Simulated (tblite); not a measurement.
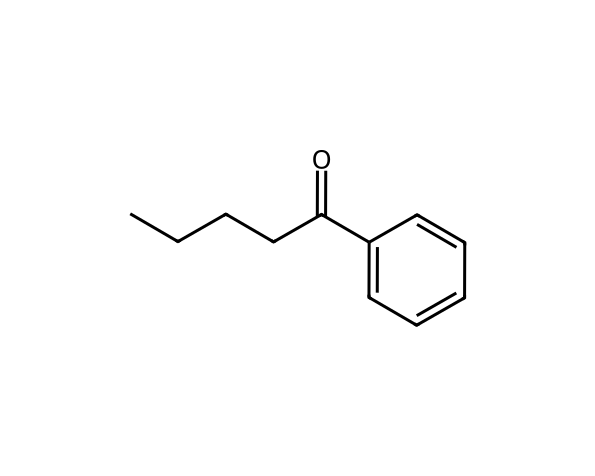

The picture comes from a calculation with tblite.

Skeletal drawing of a molecule.

**Write the SMILES.**

CCCCC(=O)c1ccccc1

**What is the molecular formula?**

C11H14O.

**An optimisation with GFN2-xTB gave a structure of which point group?**

Cs. Other conformers may differ.

The GFN2-xTB harmonic vibrations run behind this (26 atoms in its input) took 1.5 s on 2 threads of AMD EPYC 7B13, with a peak memory of 0.18 GiB. The host was shared, so the time is rough.
